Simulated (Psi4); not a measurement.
**SnH2Cl (SMILES [Cl][SnH2]) at UN12-SX/STO-3G**

Aim: the energy change on altering one bond length of SnH2Cl at UN12-SX/STO-3G, from 2 runs. 

The calculation is run with Psi4 1.11.

4 further runs of the same task are left out: 2 that didn't finish, 2 set aside as unsound or not needed.

### 1 The molecule

SnH2Cl: 4 atoms, total charge 0, spin state doublet. As SMILES, `[Cl][SnH2]`. The coordinates come from a PBE0-D4/def2-TZVP relaxation.

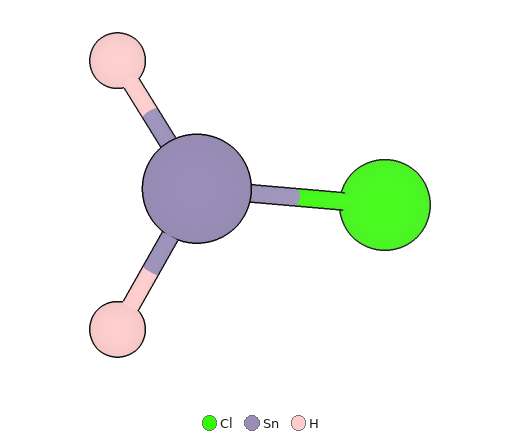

The structure, seen from a chosen angle (chlorine green, tin purple, hydrogen pink).

### 2 A single-point energy at UN12-SX/STO-3G

The input, job.dat:

```
memory 1600 MB

molecule {
  0 2
  Cl    -3.55759840     0.75286689    -1.10548978
  Sn     0.71809593    -0.33939481    -0.75041024
  H      0.77951203    -2.83458919     1.34094966
  H      2.16468128     2.30735560     0.47639996
  units au
}

set reference uks
set scf_type pk

energy_value, wavefunction = energy('n12-sx/STO-3G', return_wfn=True)
```

Started as:

```
$ psi4 -i job.dat -o job.out -n 1
```

job.out:

```text
[...]
  Running in c1 symmetry.
[...]
  Nuclear repulsion =  228.427548546518381
[...]
  Multiplicity = 2
[...]
  Nalpha       = 35
  Nbeta        = 34
[...]
    Number of basis functions: 38
[...]
   @UKS iter   1: -6414.03042953986187   -2.07267e+00   1.06122e-02 ADIIS/DIIS
[...]
   @UKS iter   8: -6414.17605177369114   -1.64428e-08   2.38445e-07 DIIS
[...]
   @S^2 Observed:                7.507493688E-01
[...]
    Orbital Energies [Eh]
    ---------------------
    Alpha Occupied:
       1A   -1020.770581     2A   -148.356965     3A   -141.216320
       4A   -141.215838     5A   -141.215463     6A   -100.680049
       7A    -27.151368     8A    -24.522798     9A    -24.521343
      10A    -24.519939    11A    -16.502683    12A    -16.502448
      13A    -16.501547    14A    -16.500243    15A    -16.500203
      16A     -9.033852    17A     -6.895908    18A     -6.886213
      19A     -6.884826    20A     -4.001091    21A     -2.905773
      22A     -2.901174    23A     -2.898082    24A     -0.707487
      25A     -0.485321    26A     -0.482845    27A     -0.470440
      28A     -0.467494    29A     -0.466181    30A     -0.392384
      31A     -0.279470    32A     -0.269079    33A     -0.228858
      34A     -0.205397    35A     -0.125109
[...]
  @UKS Final Energy: -6414.17605177369114
   => Energetics <=
    Nuclear Repulsion Energy =            228.4275485465183806
    One-Electron Energy =               -9333.2168088507314678
    Two-Electron Energy =                2827.6790307841620233
    DFT Exchange-Correlation Energy =    -137.0658222536407607
    Empirical Dispersion Energy =           0.0000000000000000
    VV10 Nonlocal Energy =                  0.0000000000000000
    Total Energy =                      -6414.1760517736911424
[...]
 Multipole Moments:
 ------------------------------------------------------------------------------------
     Multipole            Electronic (a.u.)      Nuclear  (a.u.)        Total (a.u.)
 ------------------------------------------------------------------------------------
 L = 1.  Multiply by 2.5417464519 to convert [e a0] to [Debye]
 Dipole X            :          7.3003120           -6.0888612            1.2114508
 Dipole Y            :         -2.1910302            1.8543071           -0.3367231
 Dipole Z            :         -1.3334212            1.2720136           -0.0614075
 Magnitude           :                                                    1.2588751
[...]
```

It took 4.2 s on 1 thread of Intel Xeon Platinum 8259CL at 2.50GHz (Skylake/Cascade Lake), shared host; peak memory 0.26 GiB.

### 3 The distorted shape at the same level

The input, clh2sn.xyz:

```xyz
4
ClH2Sn
Cl    -1.889100     0.662482    -0.806341
Sn     0.373500     0.084482    -0.618441
H      0.412500    -1.500000     0.709600
H      1.139000     1.485082     0.030759
```

The input, calc.py:

```python
import psi4

psi4.set_memory(1600000000)
psi4.set_num_threads(1)
psi4.set_output_file('psi4.out', False)

with open('clh2sn.xyz') as f:
    atoms = ''.join(f.readlines()[2:])
mol = psi4.geometry('0 2\n' + atoms + '')

options = {'reference': 'uks', 'scf_type': 'pk'}
psi4.set_options(options)

e_tot, wfn = psi4.energy('n12-sx/STO-3G', return_wfn=True)
print(f'n12-sx/STO-3G energy: {e_tot:.10f} Eh')
```

Started as:

```
$ python calc.py
```

psi4.out:

```text
[...]
  Running in c1 symmetry.
[...]
  Nuclear repulsion =  225.649255894959055
[...]
  Multiplicity = 2
[...]
  Nalpha       = 35
  Nbeta        = 34
[...]
    Number of basis functions: 38
[...]
   @UKS iter   1: -6413.96236934704939   -2.09549e+00   1.10625e-02 ADIIS/DIIS
[...]
   @UKS iter   9: -6414.13950229375678   -3.64635e-08   4.49401e-07 DIIS
[...]
   @S^2 Observed:                7.507102768E-01
[...]
    Orbital Energies [Eh]
    ---------------------
    Alpha Occupied:
       1A   -1020.759856     2A   -148.346289     3A   -141.205597
       4A   -141.205204     5A   -141.204819     6A   -100.681894
       7A    -27.142396     8A    -24.513727     9A    -24.512691
      10A    -24.511160    11A    -16.493601    12A    -16.493406
      13A    -16.492392    14A    -16.491645    15A    -16.491272
      16A     -9.035744    17A     -6.897772    18A     -6.888074
      19A     -6.886781    20A     -3.996688    21A     -2.901211
      22A     -2.897335    23A     -2.893546    24A     -0.709170
      25A     -0.479911    26A     -0.467709    27A     -0.465985
      28A     -0.462656    29A     -0.460745    30A     -0.379637
      31A     -0.273175    32A     -0.255596    33A     -0.229968
      34A     -0.203928    35A     -0.125042
[...]
  @UKS Final Energy: -6414.13950229375678
   => Energetics <=
    Nuclear Repulsion Energy =            225.6492558949590546
    One-Electron Energy =               -9328.0122781214467977
    Two-Electron Energy =                2825.2768020427970441
    DFT Exchange-Correlation Energy =    -137.0532821100669878
    Empirical Dispersion Energy =           0.0000000000000000
    VV10 Nonlocal Energy =                  0.0000000000000000
    Total Energy =                      -6414.1395022937567774
[...]
 Multipole Moments:
 ------------------------------------------------------------------------------------
     Multipole            Electronic (a.u.)      Nuclear  (a.u.)        Total (a.u.)
 ------------------------------------------------------------------------------------
 L = 1.  Multiply by 2.5417464519 to convert [e a0] to [Debye]
 Dipole X            :          7.2755909           -6.0820225            1.1935684
 Dipole Y            :         -1.8091921            1.5764648           -0.2327273
 Dipole Z            :         -1.6155629            1.5048879           -0.1106750
 Magnitude           :                                                    1.2210718
[...]
```

Standard output:

```text
n12-sx/STO-3G energy: -6414.1395022938 Eh
```

It took 4.5 s on 1 thread of Intel Xeon Platinum 8259CL at 2.50GHz (Skylake/Cascade Lake), shared host; peak memory 0.26 GiB.

### 4 Outcome

At UN12-SX/STO-3G:

| quantity | value |
| --- | --- |
| first shape: total energy | -6414.17605 Eh |
| first shape: dipole moment | 3.20 D |
| first shape: HOMO energy (highest over α and β) | -3.40 eV |
| first shape: LUMO energy (lowest over α and β) | -1.15 eV |
| first shape: ⟨S²⟩ | 0.751 |
| distorted shape: total energy | -6414.13950 Eh |
| distorted shape: dipole moment | 3.10 D |
| distorted shape: HOMO energy (highest over α and β) | -3.40 eV |
| distorted shape: LUMO energy (lowest over α and β) | -1.19 eV |
| distorted shape: ⟨S²⟩ | 0.751 |
| energy change with the Sn2–H3 bond stretched from 1.723 to 2.068 Å | 0.995 eV |

With the Sn2–H3 bond stretched from 1.723 to 2.068 Å the energy rises by 0.99 eV (96.0 kJ/mol). The first shape isn't relaxed at this level, so the change isn't measured from a minimum. The minimal basis adds a large error of its own. Relativity is left out (first shape) although the molecule holds a heavy atom. Relativity is left out (distorted shape) although the molecule holds a heavy atom.
